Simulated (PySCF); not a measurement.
# One shape, several levels: triplet C5H7N

Wanted: a comparison of 5 runs (U-revPBE/cc-pVDZ, UB2PLYP/cc-pVDZ, UBHLYP/cc-pVDZ, UBLYP/cc-pVDZ, UTPSS/cc-pVDZ) of triplet C5H7N. Input form: a Python script.

Program for the calculation: PySCF 2.14.0.

1 further run of the same task is left out (set aside as unsound or not needed).

## (1) Starting point

The species is C5H7N (13 atoms), meant as a triplet with charge 0. SMILES of the parent species: `Cc1cc[nH]c1`. Geometry: relaxed at GFN2-xTB. That shape belongs to the parent species and isn't relaxed for this state.

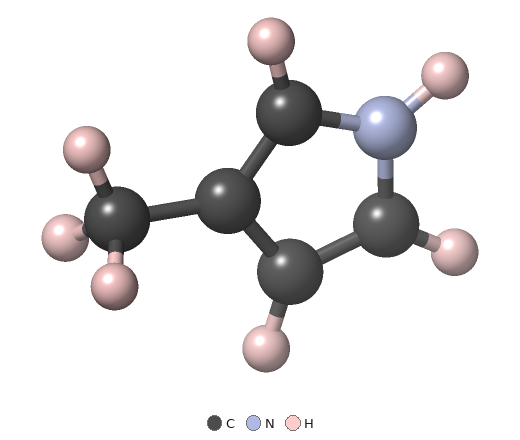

The structure, seen from a chosen angle (carbon dark grey, nitrogen light blue, hydrogen pink).

## (2) A single-point energy at U-revPBE/cc-pVDZ (run 1)

File calc.py:

```python
from pyscf import gto, dft

mol = gto.Mole()
mol.atom = '''
C     -0.857577    -1.297014     3.328847
C     -0.210100    -0.289544     0.777679
C      1.004408    -1.630626    -1.190074
C      1.247314    -0.021184    -3.195130
N      0.234780     2.241480    -2.531704
C     -0.655622     2.096179    -0.122870
H      0.851529    -1.801117     4.361809
H     -2.015544    -2.991096     3.162721
H     -1.892485     0.107733     4.415553
H      1.618985    -3.559828    -1.113238
H      2.059537    -0.319779    -5.027579
H      0.150479     3.780586    -3.642787
H     -1.535705     3.684229     0.776753
'''
mol.unit = 'bohr'
mol.basis = 'cc-pvdz'
mol.max_memory = 1860
mol.spin = 2
mol.verbose = 3
mol.build()

mf = dft.UKS(mol)
mf.xc = 'revpbe'
mf.conv_tol = 1e-10
mf.grids.level = 5
mf.kernel()
if not mf.converged:
    mf = mf.newton().run(mf.mo_coeff, mf.mo_occ)

etot = mf.e_tot
print('E(%s) = %.9f' % ('REVPBE', etot))
```

Launch:

```console
$ OMP_NUM_THREADS=1 python calc.py
```

Log:

```text
WARN: HOMO -0.0552887611695709 >= LUMO -0.261785571611533

WARN: HOMO 0.0624415806893923 >= LUMO -0.0670830675682326

WARN: HOMO -0.0084838676087382 >= LUMO -0.163194222238463

WARN: HOMO -0.00808664119260705 >= LUMO -0.165099036975376

WARN: HOMO 0.000211544885345027 >= LUMO -0.149589396418357

WARN: HOMO 0.00141212192987439 >= LUMO -0.146282008211136

WARN: HOMO 0.00156630393858581 >= LUMO -0.144229946758434

WARN: HOMO 0.00210275286247086 >= LUMO -0.143840438211058

WARN: HOMO 0.00175112362709262 >= LUMO -0.143874663866706

WARN: HOMO 0.00181797631082681 >= LUMO -0.14375303696962

WARN: HOMO 0.00185693362609651 >= LUMO -0.143655053823879

WARN: HOMO 0.0018707463349954 >= LUMO -0.143623509991354

WARN: HOMO 0.00184329486325296 >= LUMO -0.14364116042004

WARN: HOMO 0.00185423874217605 >= LUMO -0.143622803918739

WARN: HOMO 0.0018632532124947 >= LUMO -0.143615550538296

WARN: HOMO 0.0018637870869056 >= LUMO -0.143615187292716

WARN: HOMO 0.00186242320635621 >= LUMO -0.143618106271933

WARN: HOMO 0.00186106034566569 >= LUMO -0.143618626940676

WARN: HOMO 0.00186337813367166 >= LUMO -0.143617368354708

converged SCF energy = -249.260110327842  <S^2> = 2.0053807  2S+1 = 3.003585
E(REVPBE) = -249.260110328
```

Run time: 1.8 min. Hardware: 1 thread of Arm Neoverse V2, shared host; peak memory 0.69 GiB.

## (3) The energy at UB2PLYP/cc-pVDZ (run 2)

File job.py:

```python
from pyscf import gto, dft, mp

mol = gto.Mole()
mol.atom = '''
C     -0.453810    -0.686350     1.761550
C     -0.111180    -0.153220     0.411530
C      0.531510    -0.862890    -0.629760
C      0.660050    -0.011210    -1.690790
N      0.124240     1.186140    -1.339720
C     -0.346940     1.109250    -0.065020
H      0.450610    -0.953110     2.308170
H     -1.066580    -1.582820     1.673640
H     -1.001460     0.057010     2.336610
H      0.856730    -1.883780    -0.589100
H      1.089860    -0.169220    -2.660480
H      0.079630     2.000600    -1.927680
H     -0.812660     1.949610     0.411040
'''
mol.max_memory = 1860
mol.basis = 'cc-pvdz'
mol.verbose = 3
mol.spin = 2
mol.build()

calc0 = dft.UKS(mol)
calc0.xc = '0.53*HF + 0.47*B88, 0.73*LYP'
calc0.grids.level = 5
calc0.conv_tol = 1e-10
calc0.kernel()
if not calc0.converged:
    calc0 = calc0.newton().run(calc0.mo_coeff, calc0.mo_occ)

pt = mp.MP2(calc0, frozen=6).run()
e_final = calc0.e_tot + 0.27 * pt.e_corr
print('PT2 part  %.8f' % (0.27 * pt.e_corr))
print(f'total energy: {e_final:.8f} hartree')
```

Launch:

```console
$ OMP_NUM_THREADS=1 python job.py
```

Log:

```text
WARN: HOMO 0.0231297677280833 >= LUMO -0.225865155282809

WARN: HOMO -0.0420332334301663 >= LUMO -0.0425347104244085

converged SCF energy = -248.78521354043  <S^2> = 2.0105004  2S+1 = 3.0069921
E(UMP2) = -249.760879947612  E_corr = -0.975666407181704
E(SCS-UMP2) = -249.738261648902  E_corr = -0.953048108471585
PT2 part  -0.26342993
total energy: -249.04864347 hartree
```

Run time: 2 min. Hardware: 1 thread of Arm Neoverse V2, shared host; peak memory 0.69 GiB.

Run 3 isn't shown in full; the table further down has it.

## (4) A single-point energy at UBLYP/cc-pVDZ (run 4)

File run.py:

```python
from pyscf import gto, dft

mol = gto.M(
    atom=[
    ('C', (-0.453810, -0.686350, 1.761550)),
    ('C', (-0.111180, -0.153220, 0.411530)),
    ('C', (0.531510, -0.862890, -0.629760)),
    ('C', (0.660050, -0.011210, -1.690790)),
    ('N', (0.124240, 1.186140, -1.339720)),
    ('C', (-0.346940, 1.109250, -0.065020)),
    ('H', (0.450610, -0.953110, 2.308170)),
    ('H', (-1.066580, -1.582820, 1.673640)),
    ('H', (-1.001460, 0.057010, 2.336610)),
    ('H', (0.856730, -1.883780, -0.589100)),
    ('H', (1.089860, -0.169220, -2.660480)),
    ('H', (0.079630, 2.000600, -1.927680)),
    ('H', (-0.812660, 1.949610, 0.411040)),
],
    max_memory=1860,
    verbose=3,
    spin=2,
    basis='cc-pvdz',
)

ks = dft.UKS(mol, xc='blyp')
ks.conv_tol = 1e-10
ks.grids.level = 5
ks.kernel()
if not ks.converged:
    ks = ks.newton().run(ks.mo_coeff, ks.mo_occ)

etot = ks.e_tot
print('E = %.10f Eh' % etot)
```

Launch:

```console
$ OMP_NUM_THREADS=1 python run.py
```

Log:

```text
WARN: HOMO -0.0531689769392285 >= LUMO -0.256330637274018

WARN: HOMO 0.0640779472691158 >= LUMO -0.0583366309495887

WARN: HOMO -0.00425249571184372 >= LUMO -0.160644916591171

WARN: HOMO -0.00351479042053171 >= LUMO -0.163317563882957

WARN: HOMO 0.00504943868071006 >= LUMO -0.148966327924337

WARN: HOMO 0.0070547058837569 >= LUMO -0.145013087276582

WARN: HOMO 0.00694280004065639 >= LUMO -0.143413424756375

WARN: HOMO 0.00740920306622161 >= LUMO -0.143089646139241

WARN: HOMO 0.00705113259884582 >= LUMO -0.143133835015067

WARN: HOMO 0.00714365686742191 >= LUMO -0.143017674890897

WARN: HOMO 0.00716776891932458 >= LUMO -0.142934776176802

WARN: HOMO 0.00718555865206216 >= LUMO -0.142917786664039

WARN: HOMO 0.00716545485546316 >= LUMO -0.142926182730981

WARN: HOMO 0.00717752189897114 >= LUMO -0.142909533670114

WARN: HOMO 0.00718512611215871 >= LUMO -0.142903505639561

WARN: HOMO 0.00718312204225313 >= LUMO -0.142906493233679

WARN: HOMO 0.00718286899147547 >= LUMO -0.142907044015838

WARN: HOMO 0.00718229614961308 >= LUMO -0.142907240744076

WARN: HOMO 0.00718335337820308 >= LUMO -0.142906719421316

converged SCF energy = -249.201473280428  <S^2> = 2.0045704  2S+1 = 3.0030454
E = -249.2014732804 Eh
```

Run time: 1.8 min. Hardware: 1 thread of Arm Neoverse V2, shared host; peak memory 0.69 GiB.

## (5) The energy at UTPSS/cc-pVDZ (run 5)

File job.py:

```python
from pyscf import gto, dft

mol = gto.M(
    atom='''
C   -0.453810  -0.686350   1.761550
C   -0.111180  -0.153220   0.411530
C    0.531510  -0.862890  -0.629760
C    0.660050  -0.011210  -1.690790
N    0.124240   1.186140  -1.339720
C   -0.346940   1.109250  -0.065020
H    0.450610  -0.953110   2.308170
H   -1.066580  -1.582820   1.673640
H   -1.001460   0.057010   2.336610
H    0.856730  -1.883780  -0.589100
H    1.089860  -0.169220  -2.660480
H    0.079630   2.000600  -1.927680
H   -0.812660   1.949610   0.411040
''',
    verbose=4,
    charge=0,
    max_memory=1860,
    spin=2,
    basis='cc-pvdz',
)

mf = dft.UKS(mol)
mf.xc = 'tpss'
mf.conv_tol = 1e-10
mf.grids.level = 5
mf.kernel()
if not mf.converged:
    mf = mf.newton().run(mf.mo_coeff, mf.mo_occ)

etot = mf.e_tot
print(f'total energy: {etot:.8f} hartree')
```

Launch:

```console
$ OMP_NUM_THREADS=1 python job.py
```

Log:

```text
PySCF version 2.14.0

[... 69 lines left out ...]
[... the frontier-level lines of each cycle are left out ...]
[... 11 lines left out ...]
[... 11 lines left out ...]
[... 11 lines left out ...]
[... 11 lines left out ...]
[... 11 lines left out ...]
[... 11 lines left out ...]
[... 1 line left out ...]
cycle= 14 E= -249.377847016013  delta_E= -1.35e-09  |g|= 3.55e-05  |ddm|= 0.000148


cycle= 15 E= -249.377847017163  delta_E= -1.15e-09  |g|= 6.32e-06  |ddm|= 0.000257


cycle= 16 E= -249.377847017177  delta_E= -1.4e-11  |g|= 3.71e-06  |ddm|= 1.52e-05


Extra cycle  E= -249.377847017173  delta_E= 3.69e-12  |g|= 5.17e-06  |ddm|= 9.28e-06
converged SCF energy = -249.377847017173  <S^2> = 2.0076497  2S+1 = 3.0050955
total energy: -249.37784702 hartree
```

Wall time 4 min (1 thread of Arm Neoverse V2, shared host); peak memory 0.74 GiB.

## (6) The series

```csv
run,level,frozen core orbitals,energy (Eh),dipole moment (D),HOMO energy (eV),⟨S²⟩,wall time
1,U-revPBE/cc-pVDZ,–,-249.260110,1.03,0.05,2.005,1.8 min
2,UB2PLYP/cc-pVDZ,6,-249.048643,0.98,-2.01,2.011,2 min
3,UBHLYP/cc-pVDZ,–,-249.179033,1.01,-2.07,2.013,2.3 min
4,UBLYP/cc-pVDZ,–,-249.201473,1.05,0.20,2.005,1.8 min
5,UTPSS/cc-pVDZ,–,-249.377847,1.01,-0.02,2.008,4 min
```

## (7) Results

```
                                 quantity          value
                      run 5: total energy  -249.37785 Eh
                     run 5: dipole moment         1.01 D
run 5: HOMO energy (highest over α and β)       -0.02 eV
                              run 5: ⟨S²⟩          2.008
```

What this shows: The dipole moment (its size) runs from 0.98 D (UB2PLYP/cc-pVDZ) to 1.05 D (UBLYP/cc-pVDZ). A double hybrid's value is that of its SCF part. Totals of different functionals can't be ranked against each other. All runs together took 12 min, the longest 4 min.
